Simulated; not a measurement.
# SbP (model cell, started as rocksalt type): following an unstable mode

Wanted: the energy along a soft mode of SbP (model cell, started as rocksalt type) and the structure at the end.

Program: an electronic-structure code. Level of theory: DFT PBEsol, scalar-relativistic, plane waves, norm-conserving pseudopotentials. Results are calculated unless marked as measured.

The structure was built from a prototype and need not be the compound's stable phase.

## 1. Starting point

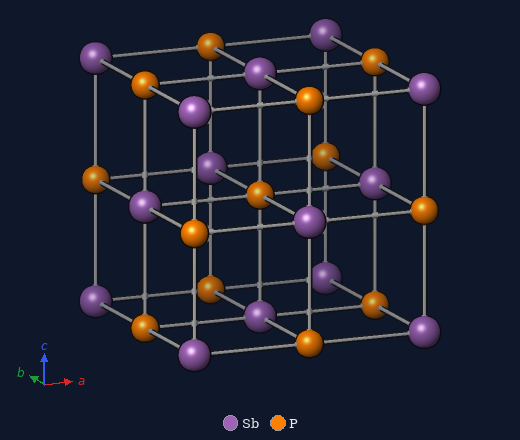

Start, viewed slightly off an axis; antimony purple, phosphorus orange. This picture shows the conventional cell, with its axes. Some periodic images of atoms are drawn too.

## 2. Response at finite wavevector

The cell comes from relaxations at this level that are not shown. Stability and thermal properties need the whole zone. Linear response on a 4×4×4 q mesh gives force constants as far as a supercell of that size would.

Input file input.yaml:

```yaml
crystal:
  lattice:
    - [0.0, 2.7784949752, 2.7784949752]
    - [2.7784949752, 0.0, 2.7784949752]
    - [2.7784949752, 2.7784949752, 0.0]
  atoms:
    - { symbol: Sb, position: [0.0, 0.0, 0.0] }
    - { symbol: P, position: [0.5, 0.5, 0.5] }
kpoints:
  mp_grid: { grid: [12, 12, 12] }
hamiltonian:
  xc: pbesol
  pseudopotentials: { kind: nc }
scf:
  occupations: { method: methfessel_paxton, width: 0.15 }
output:
  eigenvalues: true
phonons:
  method: dfpt
  qmesh: [4, 4, 4]
  temperatures: { t_max: 1000, t_step: 50 }
  qpath:
    path:
      - [[0.0, 0.0, 0.0], [0.5, 0.0, 0.5], [0.625, 0.25, 0.625]]
      - [[0.375, 0.375, 0.75], [0.0, 0.0, 0.0], [0.5, 0.5, 0.5], [0.5, 0.25, 0.75], [0.5, 0.0, 0.5]]
    npoints: 10
```

Started as:

```
dft run input.yaml --threads 4 --pin off --max-ram 7168MiB --backend cpu --events-out ev --progress --plain --runs-dir out
```

Numbers of over 12 decimals in the logs are rounded to 6 here.

The program printed:

```text
Engine: dft, aarch64-unknown-linux-gnu
Pseudopotentials: kind: nc
Pseudopotential: Sb, nc, valence charge 15, recommended cutoff 1088.45545 eV (normal), Sb.nc.paw (PseudoDojo's, or run here from an input of PseudoDojo's: the run reads no file of this project's for it)
Pseudopotential: P, nc, valence charge 5, recommended cutoff 598.650497 eV (normal), P.nc.paw (PseudoDojo's, or run here from an input of PseudoDojo's: the run reads no file of this project's for it)
Functional definition: PBEsol
  exchange = pbesol_x
  correlation = pbesol_c
Crystal: 2 atoms, lattice volume = 42.900 Å³
Basis set: ecut = 1088.45545 eV, 3479 PW (Γ), exchange–correlation on 90×90×90 points (8 copies of the dense FFT grid, shifted against one another)
Bands: 14, of which v1, the nominal top of the filled ones, is band 10 counted from 1 (9 counted from 0)
Symmetry: 48 space group operations
k-points: 72 of 1728
Non-local potential: Sb, projectors of the file, l = 0: 2, l = 1: 2, l = 2: 2, l = 3: 2
Non-local potential: P, projectors of the file, l = 0: 2, l = 1: 2, l = 2: 2
Initial density: superposition of atomic densities (chi_scale 0.1, normalization cell, long waves kept (reshape's long-wave potential 0.00 eV rms))
Initial wavefunctions: pseudopotential atomic-orbital guess
Functional: x = pbesol(κ = 0.804, μ = 0.123457), c = pbesol(β = 0.046)
SCF iter   1: F=—  HF=-2658.062729 eV  |F-HF|=—  |Δ(HF+E_count)|=         —  Δρ=2.55e-2  dr2=4.55e-1  ethr=3.10e-3  ⟨swp⟩=6.3  Hψ=6157  notcnv=0
preconditioner: auto → Kerker (q_TF=auto, 2.402 Å⁻¹)  [metal: Δε(μ)=0.011 eV  Ē_g=9.716 eV  σ=0.150 eV  W_gap=0.06  n_scr=14 (ndim 8)  ℏωp=17.9 eV  f_vac=0.000  D(μ)=0.80/eV (n_scr^D=0)]
SCF iter   2: F=—  HF=-2657.973739 eV  |F-HF|=—  |Δ(HF+E_count)|=   8.90e-2  S|Δr|=    0.00e0  Δρ=1.43e-2  dr2=1.22e-1  ethr=2.28e-3  ⟨swp⟩=1.1  Hψ=1594  notcnv=0
SCF iter   3: F=—  HF=-2657.947343 eV  |F-HF|=—  |Δ(HF+E_count)|=   2.64e-2  S|Δr|=    0.00e0  Δρ=2.75e-3  dr2=2.57e-3  ethr=6.09e-4  ⟨swp⟩=2.2  Hψ=1396  notcnv=0
SCF iter   4: F=—  HF=-2657.947979 eV  |F-HF|=—  |Δ(HF+E_count)|=   6.36e-4  S|Δr|=    0.00e0  Δρ=4.50e-4  dr2=1.09e-4  ethr=1.28e-5  ⟨swp⟩=2.2  Hψ=1424  notcnv=0
SCF iter   5: F=—  HF=-2657.948003 eV  |F-HF|=—  |Δ(HF+E_count)|=   2.32e-5  S|Δr|=    0.00e0  Δρ=1.40e-4  dr2=5.82e-6  ethr=5.45e-7  ⟨swp⟩=2.5  Hψ=1512  notcnv=0
SCF iter   6: F=—  HF=-2657.948018 eV  |F-HF|=—  |Δ(HF+E_count)|=   1.56e-5  S|Δr|=    0.00e0  Δρ=2.39e-5  dr2=2.35e-7  ethr=2.91e-8  ⟨swp⟩=2.6  Hψ=1433  notcnv=0
SCF iter   7: F=—  HF=-2657.948040 eV  |F-HF|=—  |Δ(HF+E_count)|=   2.22e-5  S|Δr|=    0.00e0  Δρ=2.78e-6  dr2=2.00e-9  ethr=1.18e-9  ⟨swp⟩=2.0  Hψ=1368  notcnv=0
SCF iter   8: F=—  HF=-2657.948040 eV  |F-HF|=—  |Δ(HF+E_count)|=  5.00e-10  S|Δr|=    0.00e0  Δρ=3.68e-7  dr2=3.07e-11  ethr=1.00e-11  ⟨swp⟩=2.5  Hψ=1750  notcnv=0
SCF iter   9: F=-2657.948040 eV  HF=-2657.948040 eV  |F-HF|=0.00e0  |Δ(HF+E_count)|=  2.96e-11  S|Δr|=    0.00e0  Δρ=5.40e-8  dr2=8.60e-13  ethr=1.00e-12  ⟨swp⟩=6.8  Hψ=4905  notcnv=0
SCF 1 converged in 9 iterations: F = -2657.948040 eV  dr2 = 8.60e-13
Initial density: read from a saved state, or passed on in memory by an earlier SCF of this step, an earlier step, the calling program or the single point that the run made first
iter 1 solved again at ethr=4.54e-8 eV; its pass at ethr=3.10e-3 eV (dr2=9.08e-6 eV) is discarded
SCF iter   1: F=—  HF=-2657.948022 eV  |F-HF|=—  |Δ(HF+E_count)|=         —  Δρ=2.58e-7  dr2=1.79e-11  ethr=4.54e-8  ⟨swp⟩=3.9  Hψ=9589  notcnv=0
eigensolver tolerance schedule: the retry pair's looser diagonalisation over-reported the residual by 506297.90 of it (diagonalisation noise at an unbounded share of the residual, at the tolerance the schedule requests for it); recorded, not acted on — ethr = c·dr2/N_el stays at c = 1.0e-1
preconditioner: auto → Kerker (q_TF=auto, 2.402 Å⁻¹)  [metal: Δε(μ)=0.027 eV  Ē_g=9.674 eV  σ=0.150 eV  W_gap=0.15  n_scr=14 (ndim 8)  ℏωp=17.9 eV  f_vac=0.000  D(μ)=0.95/eV (n_scr^D=8)]
SCF iter   2: F=—  HF=-2657.948040 eV  |F-HF|=—  |Δ(HF+E_count)|=   1.82e-5  S|Δr|=    0.00e0  Δρ=1.13e-7  dr2=2.83e-12  ethr=1.00e-12  ⟨swp⟩=3.8  Hψ=5399  notcnv=0
SCF iter   3: F=-2657.948040 eV  HF=-2657.948040 eV  |F-HF|=4.55e-13  |Δ(HF+E_count)|=  5.00e-12  S|Δr|=    0.00e0  Δρ=7.74e-8  dr2=1.28e-12  ethr=1.00e-12  ⟨swp⟩=1.0  Hψ=2304  notcnv=0
SCF 2 converged in 3 iterations: F = -2657.948040 eV  dr2 = 1.28e-12
phonons: the bands overlap, so this run is a metal and interpolates without the dipole-dipole term. If the crystal is really an insulator or semiconductor, its LO-TO splitting is missing
NSCF: frozen V_eff on 72 k-points
WARN: eigensolver did not converge in 7 slots of this pass, the one above among them; of largest residual over every band (k=1): 1 band(s) unlocked (lowest unlocked band 13, counted from 0; max residual 5.39e-4 eV among the unlocked bands, 5.39e-4 eV over every band); of lowest unlocked band (k=1): band 13
NSCF: frozen V_eff on 163 k-points
DFPT response loops at q = (0, 0, 0) (fractional): preconditioner auto → Kerker (q_TF=auto, 2.402 Å⁻¹) (partly filled bands, converged f_vac=0.000); β = 1.00, the filter's whole step (`scf.mixing.beta` (0.50) is not read by the response loops under this deck's `scf.mixing.preconditioner`; to damp them name `kerker` or `kerker_dos`, under which they read `scf.mixing.beta`, and type it under 1.00, their step now; both keys bind the ground state too); Broyden in place of MSR1
NSCF: frozen V_eff on 1872 k-points
DFPT response loops at q = (0, 0, 0.25) (fractional): mixed as the last ones told, above
NSCF: frozen V_eff on 952 k-points
DFPT response loops at q = (0, 0, -0.5) (fractional): mixed as the last ones told, above
NSCF: frozen V_eff on 1020 k-points
DFPT response loops at q = (0, 0.25, 0.25) (fractional): mixed as the last ones told, above
NSCF: frozen V_eff on 3456 k-points
DFPT response loops at q = (0, 0.25, -0.5) (fractional): mixed as the last ones told, above
phonons.qmesh, q = [0.0000, 0.2500, -0.5000]: its response loops start from zero, take more passes and end by a threshold: the memory limit or budget leaves too little room for the subspace of the ground state's own states beside the solves, or none could be made (phonons.method)
NSCF: frozen V_eff on 1872 k-points
DFPT response loops at q = (0, 0.25, -0.25) (fractional): mixed as the last ones told, above
NSCF: frozen V_eff on 560 k-points
DFPT response loops at q = (0, -0.5, -0.5) (fractional): mixed as the last ones told, above
NSCF: frozen V_eff on 1020 k-points
DFPT response loops at q = (0.25, -0.5, -0.25) (fractional): mixed as the last ones told, above
SCF converged after 9 iterations
Stability not checked: this state was not tested for a lower state beside it, because cold or Methfessel-Paxton smearing, or corrected tetrahedra, fill the levels in a way that the test cannot read (fill_not_monotonic; see scf.lower_state_search)
Free energy (F): -2657.948040 eV
Harris-Foulkes:  -2657.948040 eV  (|F-HF|=0.00e0)
Internal energy: -2657.946649 eV  (E = F + TS)
E sigma→0 (E₀):  -2657.947693 eV
Entropy (-TS):   -0.001391 eV (-0.695 meV/atom)
Fermi energy:    11.087877 eV
Step filling:    the computed levels leave a gap of 0.0062 eV = 0.0 smearing widths at the electron count; against every level under it full and every level over it empty, smearing changes F+E_penalty+E_count by -1.045 meV and its σ→0 estimate by -0.697 meV
--- Per-component energies (eV) ---
  E_band       = -130.456808
  E_kinetic    = 1519.757958
  E_local      = -1141.704242  (includes V_loc(G=0)·N_el)
  E_nonlocal   = -1273.527590
  E_hartree    = 601.624127
  E_xc         = -667.237420
  E_vxc        = -438.231150  (∫ρ·V_xc dr)
  E_ewald      = -1696.859483
  E_smearing   = -0.001391  (= −TS)
  E_closure    = -0.000000  (closes the sum)
  Σ components = -2657.948040   (vs F -2657.948040, Δ=0.00e0)
--- Band table (eV; the first three rows and the last of 72) ---
  k-point 0: bands = [... 6 lower, 7.3795, 9.0451, 9.0451, 9.0451, 15.2338, 15.2338, 15.2338, 16.0238]
  k-point 1: bands = [... 6 lower, 6.6559, 9.0530, 9.0530, 9.5704, 14.6574, 14.6574, 14.8000, 16.1115]
  k-point 2: bands = [... 6 lower, 5.3744, 9.0882, 9.0882, 10.2574, 13.6267, 13.6267, 14.0505, 16.3169]
  k-point 71: bands = [... 6 lower, 1.6701, 5.1535, 5.1535, 10.9649, 11.7841, 16.1772, 16.1772, 18.5907]
--- Phonons (Γ-DFPT): 2 representative perturbations + reference (Σ response iterations 5) ---
  ASR residual: 3.431e-5 → 0.000e0 eV/Å²; symmetrization residual: 2.152e-7 eV/Å²
  ASR residual per site (eV/Å²): 3.43e-5 3.23e-5
  Γ frequencies (cm⁻¹): -171.90 -171.90 -171.90 0.00 0.00 0.00
--- Phonons (arbitrary-q DFPT): 8 irreducible q on the 4×4×4 mesh ---
  q = [0.0000, 0.0000, 0.0000] (star 1, of the zone-centre solve; hermiticity 1.60e-7, symmetrization 1.72e-14): -171.90 -171.90 -171.90 -0.00 0.00 0.00
  q = [0.0000, 0.0000, 0.2500] (star 8, 2 solved perturbations on 936 of 1728 k-point pairs; hermiticity 1.08e-6, symmetrization 8.93e-13, the responses' own estimated error 5.2e-5 eV/Å²): 73.02 73.02 106.32 217.14 217.14 245.87
  q = [0.0000, 0.0000, -0.5000] (star 4, 2 solved perturbations on 476 of 1728 k-point pairs; hermiticity 2.30e-14, symmetrization 6.57e-13, the responses' own estimated error 5.3e-5 eV/Å²): 109.23 109.23 161.35 243.77 243.77 267.26
  q = [0.0000, 0.2500, 0.2500] (star 6, 4 solved perturbations in 1608 linear systems a pass and spin channel, the states on 510 of 1728 k-point pairs; hermiticity 1.95e-6, symmetrization 1.07e-12, the responses' own estimated error 5.4e-5 eV/Å²): 46.52 46.52 110.93 110.93 120.10 231.58
  q = [0.0000, 0.2500, -0.5000] (star 24, 4 solved perturbations in 5328 linear systems a pass and spin channel, the states on 1728 of 1728 k-point pairs; hermiticity 2.55e-5, symmetrization 6.86e-13): 86.12 90.68 123.87 184.63 195.20 219.70
  q = [0.0000, 0.2500, -0.2500] (star 12, 4 solved perturbations in 2892 linear systems a pass and spin channel, the states on 936 of 1728 k-point pairs; hermiticity 2.18e-6, symmetrization 5.38e-13, the responses' own estimated error 5.3e-5 eV/Å²): 72.23 105.42 135.40 141.51 228.85 250.30
  q = [0.0000, -0.5000, -0.5000] (star 3, 4 solved perturbations in 886 linear systems a pass and spin channel, the states on 280 of 1728 k-point pairs; hermiticity 5.08e-6, symmetrization 3.77e-12, the responses' own estimated error 5.3e-5 eV/Å²): 59.44 59.44 79.93 155.68 162.13 162.13
  q = [0.2500, -0.5000, -0.2500] (star 6, 4 solved perturbations in 1544 linear systems a pass and spin channel, the states on 510 of 1728 k-point pairs; hermiticity 2.26e-6, symmetrization 1.08e-12, the responses' own estimated error 5.6e-5 eV/Å²): 79.82 79.82 122.63 161.84 161.84 234.86
  sum rule: each row above includes the acoustic sum rule's correction from the zone centre's row sums; it moved no ω² by more than (0.53 cm⁻¹)²
  mesh force constants: q→R imaginary residual 1.61e-18; ASR residual 3.431e-5 → 0.000e0 eV/Å²; symmetrization residual 1.998e-15 eV/Å²
  interpolated dispersion: 62 rows × 6 modes
  density of states and harmonic sums: on the 20×20×20 q-mesh, interpolated from the force constants of a 4×4×4 supercell (no non-analytic term)
  largest difference from the sums on the solved wave vectors: F 1.29e-2 eV, S 1.71e-5 and C_V 5.03e-6 eV/K
  zero-point energy: 0.054084 eV/cell   skipped modes (ω ≤ 0): 30, of them read as no rigid motion or as one in doubt: 27 (4.463e-2 modes/cell left out, lowest -171.90 cm⁻¹)   left out of the sums: 7.50e-3 of the cell's modes: C_V's classical limit lies that fraction below 3 k_B per atom; for a crystal, a wire or a layer, F and S can be off by more, and a phonons.interpolated_qmesh denser along its periods is the remedy for the sampling
```

Run time: 16 min. Hardware: 4 threads of Arm Neoverse V2, shared host; peak memory 5.8 GiB.

Numbers from this step:

* volume per atom: 21.45 Å³
* gap on the k-mesh: 0 eV
* sum-rule residual before enforcement: 3.43e-5 eV/Å²
* lowest frequency on the path: -171.9 cm⁻¹
* point group: m-3m
* highest frequency on the path or at a solved wavevector: 277.5 cm⁻¹
* highest optical mode at the zone centre (no LO-TO term): -171.9 cm⁻¹
* lowest optical zone-centre mode: -171.9 cm⁻¹
* lowest mode on the q mesh (acoustic modes at Γ apart): -171.9 cm⁻¹

Frequencies (cm⁻¹) solved at each irreducible wavevector; negative means imaginary. Frequencies by wavevector, by row:

```
q in reciprocal lattice units  star  mode 1  mode 2  mode 3  mode 4  mode 5  mode 6
                        0 0 0     1  -171.9  -171.9  -171.9       0       0       0
                     0 0 0.25     8      73      73   106.3   217.1   217.1   245.9
                     0 0 -0.5     4   109.2   109.2   161.3   243.8   243.8   267.3
                  0 0.25 0.25     6    46.5    46.5   110.9   110.9   120.1   231.6
                  0 0.25 -0.5    24    86.1    90.7   123.9   184.6   195.2   219.7
                 0 0.25 -0.25    12    72.2   105.4   135.4   141.5   228.8   250.3
                  0 -0.5 -0.5     3    59.4    59.4    79.9   155.7   162.1   162.1
              0.25 -0.5 -0.25     6    79.8    79.8   122.6   161.8   161.8   234.9
```

Interpolated from a 4×4×4 q mesh. The phonon branches at the labelled points (cm⁻¹):

```
    point  branch 1  branch 2  branch 3  branch 4  branch 5  branch 6
        Γ      -172      -172      -172         0         0         0
        X        59        59        80       156       162       162
        U        80        82       106       158       193       221
jump to K        80        82       106       158       193       221
        Γ      -172      -172      -172         0         0         0
        L       109       109       161       244       244       267
        W        80        80       123       162       162       235
        X        59        59        80       156       162       162
```

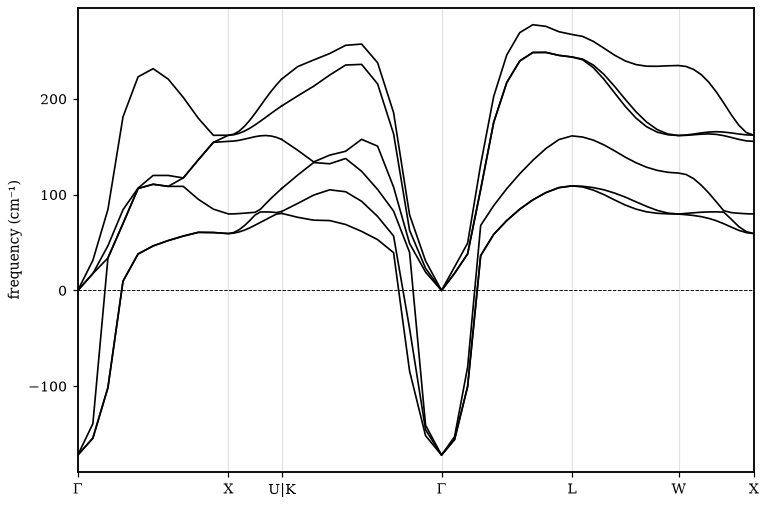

Phonon branches along the path.

Symmetry leaves 8 wavevectors to solve. The lowest mode among them, the acoustic zeros apart, lies at Γ and is imaginary, 171.9i cm⁻¹, so the energy falls along it.

## 3. The mode frozen in, largest atomic shift 0 Å

The mode followed lies at Γ with frequency 171.9i cm⁻¹ and is 3-fold degenerate, the softest among the wavevectors solved. At small amplitude the distorted cell has space group no. 44 by a symmetry search on the positions. The undistorted cell that holds it gives the zero of energy on the same k mesh.

input.yaml, the sections that differ from step 2:

```yaml
output:
  forces: true
  stress: true
  eigenvalues: true
# crystal, kpoints, hamiltonian, scf: as in step 2
# phonons: removed
```

The program printed:

```text
[...]
Crystal: 2 atoms, lattice volume = 42.900 Å³
Basis set: ecut = 1088.45545 eV, 3479 PW (Γ), exchange–correlation on 90×90×90 points (8 copies of the dense FFT grid, shifted against one another)
Bands: 14, of which v1, the nominal top of the filled ones, is band 10 counted from 1 (9 counted from 0)
Symmetry: 48 space group operations
[...]
k-points: 72 of 1728
[...]
--- Band table (eV; the first three rows and the last of 72) ---
  k-point 0: bands = [... 6 lower, 7.3795, 9.0451, 9.0451, 9.0451, 15.2337, 15.2337, 15.2337, 16.0238]
  k-point 1: bands = [... 6 lower, 6.6558, 9.0530, 9.0530, 9.5704, 14.6574, 14.6574, 14.8000, 16.1115]
  k-point 2: bands = [... 6 lower, 5.3744, 9.0882, 9.0882, 10.2574, 13.6267, 13.6267, 14.0505, 16.3169]
  k-point 71: bands = [... 6 lower, 1.6701, 5.1535, 5.1535, 10.9649, 11.7841, 16.1773, 16.1773, 18.5907]
[key lines of the parts left out:]
SCF converged after 7 iterations
Free energy (F): -2657.948040 eV
Fermi energy:    11.087871 eV
P = ⅓ Tr σ = 0.0002 GPa (0.002 kbar)
```

The job ended after 1.7 s (4 threads; peak memory 0.46 GiB).

Numbers from this step:

```
pressure                         : 1.89e-4 GPa
energy from the undistorted cell : 0 meV/atom
```

The run ends at a pressure of 0.00 GPa.

## 4. The mode frozen in, largest atomic shift 0.22 Å

The atoms are moved along the unstable eigenvector, the largest shift by 0.22 Å, with the cell fixed.

input.yaml, the sections that differ from step 3:

```yaml
crystal:
  lattice:
    - [0.0, 2.7784949752, 2.7784949752]
    - [2.7784949752, 0.0, 2.7784949752]
    - [2.7784949752, 2.7784949752, 0.0]
  atoms:
    - { symbol: Sb, position: [-0.0142425379, 0.0, 0.0] }
    - { symbol: P, position: [0.5559884014, 0.5, 0.5] }
# kpoints, hamiltonian, scf, output: as in step 3
```

The program printed:

```text
[...]
Crystal: 2 atoms, lattice volume = 42.900 Å³
Basis set: ecut = 1088.45545 eV, 3479 PW (Γ), exchange–correlation on 90×90×90 points (8 copies of the dense FFT grid, shifted against one another)
Bands: 14, of which v1, the nominal top of the filled ones, is band 10 counted from 1 (9 counted from 0)
Symmetry: 4 space group operations
[...]
--- Band table (eV; the first three rows and the last of 280) ---
  k-point 0: bands = [... 6 lower, 7.4537, 8.7608, 9.1219, 9.1737, 14.2995, 14.3440, 15.3223, 15.9937]
  k-point 1: bands = [... 6 lower, 6.6666, 8.9755, 9.1133, 9.5258, 14.0353, 14.2655, 14.9511, 15.9844]
  k-point 2: bands = [... 6 lower, 5.3466, 9.0015, 9.1001, 10.1746, 13.4829, 13.7278, 14.1580, 16.0838]
  k-point 279: bands = [... 6 lower, 1.5419, 5.1971, 5.2065, 11.0119, 11.8670, 16.1226, 16.1372, 18.7084]
[key lines of the parts left out:]
SCF converged after 7 iterations
Free energy (F): -2657.977302 eV
Fermi energy:    11.224087 eV
P = ⅓ Tr σ = 2.7709 GPa (27.709 kbar)
```

It took 9.8 s on 4 threads; peak memory 0.71 GiB; 38 s of CPU time.

Numbers from this step:

- pressure: 2.771 GPa
- energy from the undistorted cell: -14.87 meV/atom

The energy, extrapolated to zero smearing, is -14.87 meV/atom against the undistorted cell.

The run ends at a pressure of 2.77 GPa, with forces up to 0.20 eV/Å.

## 5. Energy along the mode, all amplitudes (two of the runs are shown above)

An imaginary frequency means negative curvature, so the energy should fall and then rise again as anharmonic terms take over.

Numbers from this step:

```yaml
depth_at_the_lowest_point_sampled: 14.87 meV/atom
largest_atomic_shift_at_that_point: 0.22 Å
```

Energy from the parent against largest atomic shift:

```csv
largest atomic shift (Å),energy from the parent (meV/atom)
0.000,0
0.040,-1.68
0.080,-6.11
0.140,-14.2
0.220,-14.9
0.320,22.9
```

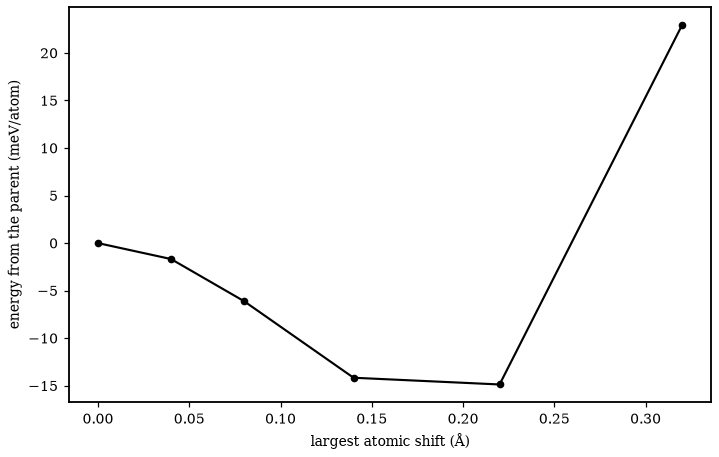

Energy from the parent against largest atomic shift.

Displacement at unit largest shift by atom:

| atom | x (Å) | y (Å) | z (Å) | size |
| --- | --- | --- | --- | --- |
| Sb1 | 0.000 | -0.180 | -0.180 | 0.255 |
| P2 | 0.000 | 0.707 | 0.707 | 1.000 |

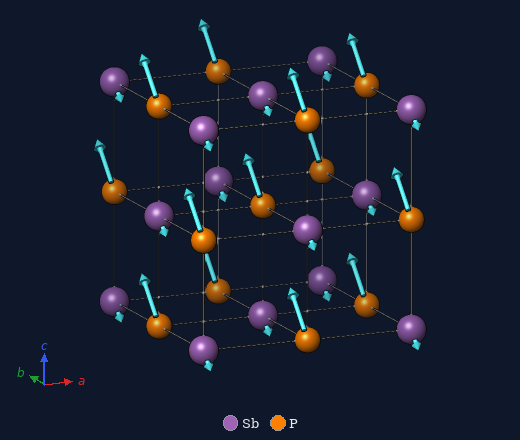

Displacement at unit largest shift as arrows, the longest 1.000 Å. Some periodic images of atoms are drawn too.

The lowest of the steps tried is at 0.22 Å, 14.9 meV/atom below the parent; the bottom of the well need not coincide with a step.

[end of part 1 of 2]

[Logs are printed without paths, hosts, clocks, repeated set-up lines and the standing remarks that a program may print on its own settings, such as how far it seeks lower states.]

[Hosts, paths, dates, database ids (printed as entryN), source tags and the programs' standing remarks are cut or masked in the printed files.]
